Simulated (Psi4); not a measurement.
# Property calculation of CuCl₂

The run: property calculation of CuCl₂, multiplicity 2, SMILES [Cl][Cu][Cl]. Method and program: PBE0/def2-SV(P), UKS (Psi4 1.11).

The geometry comes from this level: GFN2-xTB.

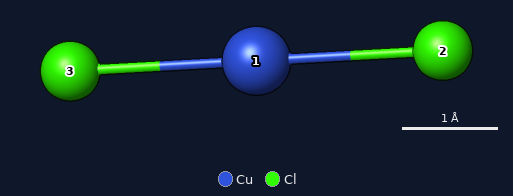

The structure (ball-and-stick view, seen at a tilt; atoms are numbered from 1 in the order of the input). Sticks mark near contacts. Bond lengths as drawn: Cl–Cu 2.03 Å.

## Input file (calc.py)
```python
import psi4

psi4.set_memory('1600 MB')
psi4.set_num_threads(1)
psi4.set_output_file('psi4.out', False)

molecule = psi4.geometry("""
0 2
Cu    -0.000180    -0.000100    -0.000330
Cl    -0.015280    -0.019280     2.034520
Cl     0.015460     0.019390    -2.034190
symmetry c1
""")

psi4.set_options({
    'reference': 'uks',
    'puream': True,
    'scf_type': 'pk',
    'dft_radial_points': 99,
    'dft_spherical_points': 590,
    'maxiter': 150,
})

result, w = psi4.energy("pbe0/def2-SV(P)", molecule=molecule, return_wfn=True)
psi4.oeprop(w, "DIPOLE", "QUADRUPOLE", "MULLIKEN_CHARGES", "LOWDIN_CHARGES", title="PBE0")
print(f'total energy {result:.8f} hartree = {result * 27.211386:.5f} eV')
```

Machine: 1 thread of Intel Xeon @ 2.50GHz (Skylake/Cascade Lake), 192 GiB of memory available, shared host.

Launched with:
```bash
python calc.py
```

## Output
```
Psi4 1.11 release

   => Loading Basis Set <=

    Name: DEF2-SV(P)
    Role: ORBITAL
    Keyword: BASIS

         ---------------------------------------------------------
                                   SCF
                              UKS Reference
                        1 Threads,   1525 MiB Core
         ---------------------------------------------------------

  ==> Geometry <==

    Molecular point group: c1
    Full point group: Cs

    Geometry (in Angstrom), charge = 0, multiplicity = 2:

       Center              X                  Y                   Z               Mass
    ------------   -----------------  -----------------  -----------------  -----------------
         CU           0.000163870405    -0.000260556952     0.000000000000    62.929597720000
         CL           0.022871740355     2.034609158175     0.000000000000    34.968852682000
         CL          -0.023166639898    -2.034140262488    -0.000000000000    34.968852682000

  Running in c1 symmetry.

  Rotational constants: A = 5067587.69000  B =      0.05823  C =      0.05823 [cm^-1]
  Rotational constants: A = 151922456971.48996  B =   1745.77517  C =   1745.77515 [MHz]
  Nuclear repulsion =  294.044437755223498

  Charge       = 0
  Multiplicity = 2
  Electrons    = 63
  Nalpha       = 32
  Nbeta        = 31

  ==> Algorithm <==

  SCF Algorithm Type is PK.
  DIIS enabled.
  MOM disabled.
  Fractional occupation disabled.
  Guess Type is SAD.
  Energy threshold   = 1.00e-06
  Density threshold  = 1.00e-06
  Integral threshold = 1.00e-12

  ==> Primary Basis <==

  Basis Set: DEF2-SV(P)
    Blend: DEF2-SV(P)
    Number of shells: 26
    Number of basis functions: 60
    Number of Cartesian functions: 64
    Spherical Harmonics?: true
    Max angular momentum: 2

  ==> DFT Potential <==

   => LibXC <=

    Version 7.1.2

   => Composite Functional: PBE0 <=

    PBE0 Hyb-GGA Exchange-Correlation Functional

    Deriv               =              1
    GGA                 =           TRUE
    Meta                =          FALSE

    Exchange Hybrid     =           TRUE
    MP2 Hybrid          =          FALSE

   => Exchange Functionals <=

    0.7500   Perdew, Burke & Ernzerhof

   => Exact (HF) Exchange <=

    0.2500               HF

   => Correlation Functionals <=

    1.0000   Perdew, Burke & Ernzerhof

   => LibXC Density Thresholds  <==

    XC_HYB_GGA_XC_PBEH:  1.00E-15

   => Molecular Quadrature <=

    Radial Scheme          =       TREUTLER
    Pruning Scheme         =           NONE
    Nuclear Scheme         =       TREUTLER

    Blocking Scheme        =         OCTREE
    BS radius alpha        =              1
    Pruning alpha          =              1
    Radial Points          =             99
    Spherical Points       =            590
    Total Points           =         167654
    Total Blocks           =           1373
    Max Points             =            255
    Max Functions          =             54
    Weights Tolerance      =       1.00E-15

  ==> Integral Setup <==

  Using in-core PK algorithm.
   Calculation information:
      Number of atoms:                   3
      Number of AO shells:              26
      Number of primitives:             64
      Number of atomic orbitals:        64
      Number of basis functions:        60

      Integral cutoff                 1.00e-12
      Number of threads:                 1

  Performing in-core PK
  Using 3350730 doubles for integral storage.
  We computed 47456 shell quartets total.
  Whereas there are 61776 unique shell quartets.

  ==> DiskJK: Disk-Based J/K Matrices <==

    J tasked:                  Yes
    K tasked:                  Yes
    wK tasked:                  No
    Memory [MiB]:              953
    Schwarz Cutoff:          1E-12

  Cached 100.0% of DFT collocation blocks in 0.186 [GiB].

  Minimum eigenvalue in the overlap matrix is 2.5251111714E-02.
  Reciprocal condition number of the overlap matrix is 8.1149257075E-03.
    Using symmetric orthogonalization.

  ==> Pre-Iterations <==

  SCF Guess: Superposition of Atomic Densities via on-the-fly atomic UHF (no occupation information).

   -------------------------
    Irrep   Nso     Nmo
   -------------------------
     A         60      60
   -------------------------
    Total      60      60
   -------------------------

  ==> Iterations <==

                        Total Energy        Delta E     RMS |[F,P]|

   @UKS iter SAD: -2557.58932858773505   -2.55759e+03   0.00000e+00
   @UKS iter   1: -2557.36307211732037    2.26256e-01   3.71895e-02 DIIS/ADIIS
   @UKS iter   2: -2529.60467646384132    2.77584e+01   6.35700e-02 DIIS/ADIIS
   @UKS iter   3: -2559.82230866280543   -3.02176e+01   5.64391e-03 DIIS/ADIIS
   @UKS iter   4: -2559.88800364025155   -6.56950e-02   2.00059e-03 DIIS/ADIIS
   @UKS iter   5: -2559.88775833172485    2.45309e-04   3.24827e-03 DIIS/ADIIS
   @UKS iter   6: -2559.89219280246380   -4.43447e-03   2.48440e-03 DIIS/ADIIS
   @UKS iter   7: -2559.89492436093906   -2.73156e-03   1.93411e-03 DIIS/ADIIS
   @UKS iter   8: -2559.89898351127840   -4.05915e-03   2.51138e-04 DIIS/ADIIS
   @UKS iter   9: -2559.89913028428600   -1.46773e-04   5.13491e-05 DIIS
   @UKS iter  10: -2559.89913642320289   -6.13892e-06   5.02471e-05 DIIS
   @UKS iter  11: -2559.89913948265485   -3.05945e-06   7.58424e-06 DIIS
   @UKS iter  12: -2559.89913955396969   -7.13148e-08   2.80122e-07 DIIS
  Energy and wave function converged.

  ==> Post-Iterations <==

   Electrons on quadrature grid:
      Nalpha   =   31.9999992894 ; deviation = -7.106e-07
      Nbeta    =   30.9999992933 ; deviation = -7.067e-07
      Ntotal   =   62.9999985827 ; deviation = -1.417e-06

   @Spin Contamination Metric:   3.881432513E-03
   @S^2 Expected:                7.500000000E-01
   @S^2 Observed:                7.538814325E-01
   @S   Expected:                5.000000000E-01
   @S   Observed:                5.000000000E-01

    Orbital Energies [Eh]
    ---------------------

    Alpha Occupied:

       1A   -323.506242     2A   -101.684980     3A   -101.684905
       4A    -39.121700     5A    -34.307829     6A    -34.307552
       7A    -34.284937     8A     -9.536405     9A     -9.536314
      10A     -7.274873    11A     -7.274789    12A     -7.272409
      13A     -7.272325    14A     -7.267896    15A     -7.267812
      16A     -4.510878    17A     -3.007581    18A     -3.000442
      19A     -2.956927    20A     -0.847598    21A     -0.835567
      22A     -0.490374    23A     -0.487948    24A     -0.451949
      25A     -0.427108    26A     -0.426512    27A     -0.378391
      28A     -0.367360    29A     -0.359563    30A     -0.351006
      31A     -0.343228    32A     -0.321852

    Alpha Virtual:

      33A     -0.018231    34A      0.067361    35A      0.076215
      36A      0.093597    37A      0.331151    38A      0.526014
      39A      0.582053    40A      0.631715    41A      0.647152
      42A      0.677927    43A      0.756943    44A      0.757654
      45A      0.769333    46A      0.769576    47A      0.778767
      48A      0.791710    49A      0.826937    50A      0.859612
      51A      0.872745    52A      0.941795    53A      0.955029
      54A      0.995196    55A      0.995259    56A      1.126890
      57A      1.265264    58A      1.282305    59A      1.393456
      60A      1.764753

    Beta Occupied:

       1A   -323.506170     2A   -101.682948     3A   -101.682873
       4A    -39.107190     5A    -34.291778     6A    -34.291256
       7A    -34.281279     8A     -9.534477     9A     -9.534385
      10A     -7.271226    11A     -7.271141    12A     -7.268163
      13A     -7.268079    14A     -7.266739    15A     -7.266655
      16A     -4.480115    17A     -2.962862    18A     -2.956146
      19A     -2.946989    20A     -0.834033    21A     -0.820935
      22A     -0.478798    23A     -0.439116    24A     -0.411785
      25A     -0.411437    26A     -0.383347    27A     -0.374013
      28A     -0.352152    29A     -0.346546    30A     -0.328659
      31A     -0.314535

    Beta Virtual:

      32A     -0.221367    33A     -0.016645    34A      0.071021
      35A      0.075120    36A      0.095417    37A      0.335302
      38A      0.532596    39A      0.587199    40A      0.649870
      41A      0.656160    42A      0.685238    43A      0.773117
      44A      0.773501    45A      0.786944    46A      0.787348
      47A      0.794034    48A      0.794082    49A      0.831177
      50A      0.875899    51A      0.877820    52A      0.957985
      53A      0.959374    54A      0.998907    55A      0.999049
      56A      1.129744    57A      1.285364    58A      1.289659
      59A      1.398068    60A      1.769432

    Final Occupation by Irrep:
              A
    DOCC [    31 ]
    SOCC [     1 ]
    NA   [    32 ]
    NB   [    31 ]

  @UKS Final Energy: -2559.89913955396969

   => Energetics <=

    Nuclear Repulsion Energy =            294.0444377552234982
    One-Electron Energy =               -4140.9908789319079006
    Two-Electron Energy =                1379.9973871751637944
    DFT Exchange-Correlation Energy =     -92.9500855524487406
    Empirical Dispersion Energy =           0.0000000000000000
    VV10 Nonlocal Energy =                  0.0000000000000000
    Total Energy =                      -2559.8991395539692348

  UHF NO Occupations:
  HONO-2 :   30  A 1.9992179
  HONO-1 :   31  A 1.9991911
  HONO-0 :   32  A 1.0000000
  LUNO+0 :   33  A 0.0008089
  LUNO+1 :   34  A 0.0007821
  LUNO+2 :   35  A 0.0001310
  LUNO+3 :   36  A 0.0000754

Computation Completed

Properties will be evaluated at   0.000000,   0.000000,   0.000000 [a0]

Properties computed using the SCF density matrix

 Multipole Moments:

 ------------------------------------------------------------------------------------
     Multipole            Electronic (a.u.)      Nuclear  (a.u.)        Total (a.u.)
 ------------------------------------------------------------------------------------

 L = 1.  Multiply by 2.5417464519 to convert [e a0] to [Debye]
 Dipole X            :          0.0008408           -0.0004933            0.0003475
 Dipole Y            :         -0.0018678            0.0007844           -0.0010834
 Dipole Z            :          0.0000058           -0.0000000            0.0000058
 Magnitude           :                                                    0.0011378

 ------------------------------------------------------------------------------------

	total time  =         10 seconds =       0.17 minutes

Properties will be evaluated at   0.000000,   0.000000,   0.000000 [a0]

Properties computed using the PBE0 density matrix

 Multipole Moments:

 ------------------------------------------------------------------------------------
     Multipole            Electronic (a.u.)      Nuclear  (a.u.)        Total (a.u.)
 ------------------------------------------------------------------------------------

 L = 1.  Multiply by 2.5417464519 to convert [e a0] to [Debye]
 Dipole X            :          0.0008408           -0.0004933            0.0003475
 Dipole Y            :         -0.0018678            0.0007844           -0.0010834
 Dipole Z            :          0.0000058           -0.0000000            0.0000058
 Magnitude           :                                                    0.0011378

 L = 2.  Multiply by 1.3450342976 to convert [e a0^2] to [Debye ang]
 Quadrupole XX       :        -26.8964992            0.0643418          -26.8321573
 Quadrupole XY       :         -5.7572865            5.6858707           -0.0714158
 Quadrupole XZ       :          0.1503443            0.0000000            0.1503443
 Quadrupole YY       :       -535.6458014          502.5028858          -33.1429156
 Quadrupole YZ       :         -0.0017012            0.0000000           -0.0017012
 Quadrupole ZZ       :        -27.6884207            0.0000000          -27.6884207
 Traceless XX        :        169.8470746         -167.4580674            2.3890072
 Traceless YY        :       -338.9022277          334.9804766           -3.9217511
 Traceless ZZ        :        169.0551531         -167.5224092            1.5327439

 ------------------------------------------------------------------------------------
  Mulliken Charges: (a.u.)
   Center  Symbol    Alpha    Beta     Spin     Total
       1    CU    14.50665 14.06674  0.43990  0.42661
       2    CL     8.74673  8.46669  0.28005 -0.21342
       3    CL     8.74662  8.46657  0.28005 -0.21320

   Total alpha = 32.00000, Total beta = 31.00000, Total charge = -0.00000

  Lowdin Charges: (a.u.)
   Center  Symbol    Alpha    Beta     Spin     Total
       1    CU    14.65906 14.21193  0.44714  0.12901
       2    CL     8.67059  8.39415  0.27644 -0.06474
       3    CL     8.67035  8.39393  0.27643 -0.06428

  Total alpha = 32.00000, Total beta = 31.00000, Total charge =  0.00000
```

## Standard output
```
total energy -2559.89913955 hartree = -69658.40361 eV
```

## Key numbers

| quantity | value |
| --- | --- |
| outcome | converged |
| total energy | −2559.899140 hartree |
| basis functions | 60 |
| ⟨S²⟩ | 0.754 |
| dipole moment | 0.00 D |
| wall time | 13 s |
| peak memory | 0.44 GiB |
